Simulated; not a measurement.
**TaRu5: further runs on a relaxed guess**

Aim: for this structure of TaRu5, see whether it has a gap, which orbitals make up the states near it and how charge is shared, tighten the relaxation, compute its phonons and repeat the electronic structure at other levels of theory.

Computed with an electronic-structure code (DFT PBE, scalar-relativistic, plane waves, PAW, unless a step names another level, unless a step's input says otherwise).

1 further run of the same task is left out (set aside as unsound or not needed). Runs told in other sessions of the task aren't counted.

## (1) The starting structure

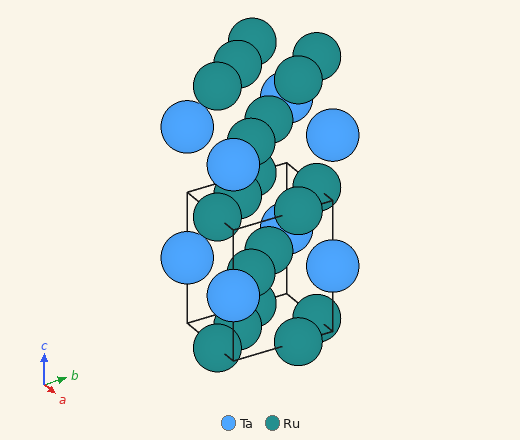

The starting structure, seen slightly off an axis (tantalum blue, ruthenium teal). 1×1×2 cells are drawn. Atoms on the faces are drawn again on the opposite ones.

Coordinates:

```cif
data_structure
_symmetry_space_group_name_H-M 'P-62m'
_symmetry_Int_Tables_number 189
_cell_length_a 4.7882
_cell_length_b 4.7882
_cell_length_c 4.3748
_cell_angle_alpha 90.000
_cell_angle_beta 90.000
_cell_angle_gamma 120.000
_cell_volume 86.86
loop_
_atom_site_label
_atom_site_type_symbol
_atom_site_symmetry_multiplicity
_atom_site_Wyckoff_symbol
_atom_site_fract_x
_atom_site_fract_y
_atom_site_fract_z
_atom_site_occupancy
Ta1 Ta 1 b 0.00000 0.00000 0.50000 1
Ru1 Ru 3 f 0.00000 0.65379 0.00000 1
Ru2 Ru 2 d 0.33333 0.66667 0.50000 1
```

The cell was relaxed beforehand at this level, from a generated guess; it is a trial structure. At a tolerance of 0.05 Å it has space group P-62m (No. 189); it has 14.48 Å³/atom, an uncorrected energy of -0.10 eV/atom over the elements.

## (2) Electronic structure at the relaxed geometry

Input file input.yaml:

```yaml
crystal:
  lattice:
    - [4.7882322936, 2.89e-08, 0.0]
    - [-2.3941161718, 4.1467307911, 0.0]
    - [0.0, 0.0, 4.3748131]
  atoms:
    - { symbol: Ta, position: [0.0, 0.0, 0.5] }
    - { symbol: Ru, position: [0.0, 0.653791, 0.0] }
    - { symbol: Ru, position: [0.653791, 0.0, 0.0] }
    - { symbol: Ru, position: [0.346209, 0.346209, 0.0] }
    - { symbol: Ru, position: [0.3333333333, 0.6666666667, 0.5] }
    - { symbol: Ru, position: [0.6666666667, 0.3333333333, 0.5] }
basis:
  ecutwfc: 420
kpoints:
  mp_grid: { grid: [12, 12, 8] }
  band_path:
    path:
      - [[0.0, 0.0, 0.0], [0.5, 0.0, 0.0], [0.33333333, 0.33333333, 0.0], [0.0, 0.0, 0.0], [0.0, 0.0, 0.5], [0.5, 0.0, 0.5], [0.33333333, 0.33333333, 0.5], [0.0, 0.0, 0.5]]
      - [[0.5, 0.0, 0.5], [0.5, 0.0, 0.0]]
      - [[0.33333333, 0.33333333, 0.5], [0.33333333, 0.33333333, 0.0]]
    npoints: 14
hamiltonian:
  xc: pbe
scf:
  occupations: { method: gaussian, width: 0.1 }
  n_extra_bands: 15
output:
  forces: true
  stress: true
  eigenvalues: true
  populations: true
  dos: { projected: true, de: 0.02, nscf_kmesh: { grid: [15, 15, 10] } }
  bader: true
  write_density: true
  write_potential: true
  elf: true
  volumetric_format: npy
```

Launch:

```console
dft run input.yaml --threads 4 --pin off --max-ram 8192MiB --backend cpu --events-out ev --progress --plain --runs-dir out
```

Log, cut to the lines that bear on the results:

```text
Warning: RAYON_NUM_THREADS=4 ignored (pool sized by the plan → 4); use --threads N
scf.n_extra_bands = 15 over 47 filled bands (N_el = 93.0): the run solves 62 bands
[...]
Pseudopotentials: kind: paw
Pseudopotential: Ta, paw, valence charge 13, recommended cutoff 420 eV (normal), Ta.paw
Pseudopotential: Ru, paw, valence charge 16, recommended cutoff 420 eV (normal), Ru.paw
Functional definition: PBE
[...]
Crystal: 6 atoms, lattice volume = 86.864 Å³
Basis set: ecut = 420 eV, 1683 PW (Γ), exchange–correlation on 72×72×60 points (8 copies of the dense FFT grid, shifted against one another)
Bands: 62, of which v1, the nominal top of the filled ones, is band 47 counted from 1 (46 counted from 0)
Symmetry: 12 space group operations
[...]
--- Stress (GPa, compression-positive) ---
       -0.031690       0.000000       0.000000
        0.000000      -0.031690      -0.000000
        0.000000      -0.000000      -0.032331
  P = ⅓ Tr σ = -0.0319 GPa (-0.319 kbar)
--- Band table (eV; the first three rows and the last of 95) ---
[...]
--- Löwdin populations: 6 sites ---
  site symbol       q [e]
     0     Ta     12.6802
     1     Ru     15.9629
     2     Ru     15.9629
     3     Ru     15.9629
     4     Ru     15.9626
     5     Ru     15.9626
  spilling = 0.005440 (of n_electrons = 93.000000)
--- Bader charges: 6 sites ---
  site symbol  charge [e]  shift [e]
     0     Ta      1.2614     0.0019
     1     Ru     -0.2306     0.0004
     2     Ru     -0.2306     0.0004
     3     Ru     -0.2306     0.0004
     4     Ru     -0.2848     0.0003
     5     Ru     -0.2848     0.0003
  estimated error of the sums over rays = 7.9e-4 e
```

Wall time 26 s (4 threads of Intel Xeon 6975P-C (Granite Rapids), shared host); peak memory 0.93 GiB.

By site:

| atom | Löwdin electrons | Bader charge (e) | Bader volume (Å³) |
| --- | --- | --- | --- |
| Ta1 | 12.68 | +1.26 | 12.8 |
| Ru2 | 15.96 | -0.23 | 14.8 |
| Ru3 | 15.96 | -0.23 | 14.8 |
| Ru4 | 15.96 | -0.23 | 14.8 |
| Ru5 | 15.96 | -0.28 | 14.8 |
| Ru6 | 15.96 | -0.28 | 14.8 |

The Löwdin counts miss 0.51 of the 93 electrons, which the atomic orbitals do not span, so they are no charges.

bands.tsv at the labelled points (eV, zero at the Fermi level; the bands nearest the Fermi level):

```
point  band 44  band 45  band 46  band 47  band 48  band 49  band 50  band 51
    Γ    -0.68    -0.68    -0.24    -0.24     1.04     1.51     1.52     1.52
    M    -1.03    -0.69    -0.56     0.02     0.56     0.67     0.80     1.71
    K    -0.95    -0.95     0.07     0.62     0.62     0.62     0.87     0.87
    Γ    -0.68    -0.68    -0.24    -0.24     1.04     1.51     1.52     1.52
    A    -1.65    -0.63    -0.63    -0.18    -0.18     1.28     1.28     1.32
    L    -0.69    -0.17    -0.08     0.68     1.04     1.15     1.25     1.75
    H    -0.60    -0.60    -0.10    -0.02    -0.02     0.74     0.93     1.48
    A    -1.65    -0.63    -0.63    -0.18    -0.18     1.28     1.28     1.32
    L    -0.69    -0.17    -0.08     0.68     1.04     1.15     1.25     1.75
    M    -1.03    -0.69    -0.56     0.02     0.56     0.67     0.80     1.71
    H    -0.60    -0.60    -0.10    -0.02    -0.02     0.74     0.93     1.48
    K    -0.95    -0.95     0.07     0.62     0.62     0.62     0.87     0.87
```

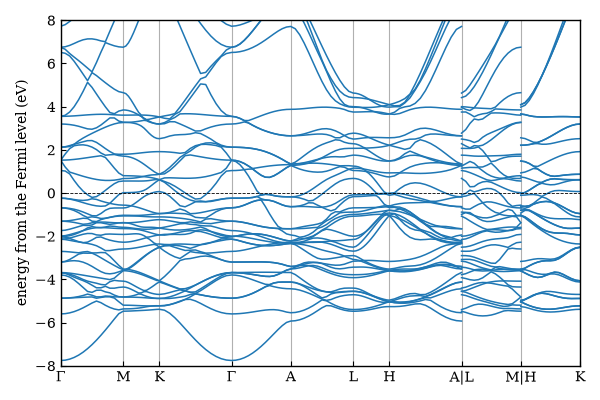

Bands along the path. Deeper bands lie below the window drawn.

Counts of states by energy window (eV from the Fermi level), total and by projection:

```
from  to  total  Ta 5d  Ru 5s  Ru 4d
  -7  -6   0.56   0.00   0.37   0.03
  -6  -5   4.29   0.31   0.88   2.71
  -5  -4   7.71   0.67   0.79   6.04
  -4  -3   8.28   0.64   0.40   7.01
  -3  -2   7.07   0.44   0.29   6.15
  -2  -1   9.66   0.86   0.36   8.18
  -1   0   7.34   0.87   0.35   5.85
   0   1   5.26   0.48   0.20   4.33
   1   2   4.90   0.41   0.23   4.08
   2   3   4.47   1.42   0.39   2.38
   3   4   4.22   2.22   0.19   1.58
   4   5   2.32   0.78   0.50   0.55
   5   6   1.72   0.30   0.51   0.26
```

Below -7 eV lie 48 or so more states.

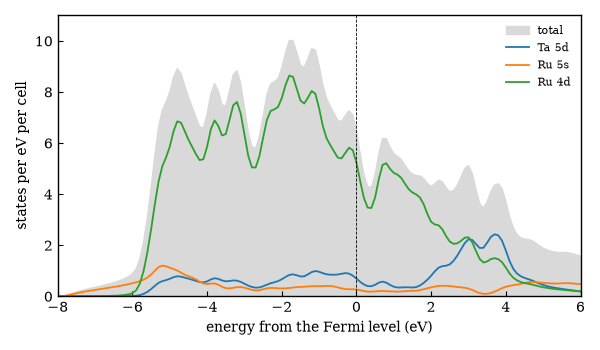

Total and projected density of states, smoothed over about 0.40 eV.

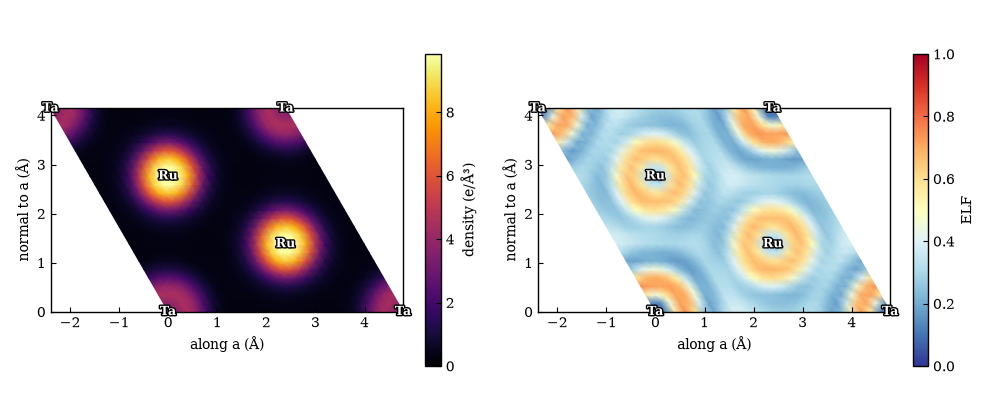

Density (left) and ELF (right) in a lattice plane of the grid's cell (edges 4.79 and 4.79 Å, at 0.500 of the third edge), which holds Ta and Ru. Only atoms in the plane are labelled. Both are smooth fields of the valence electrons: close to the nuclei they are not physical.

[end of part 1 of 4]
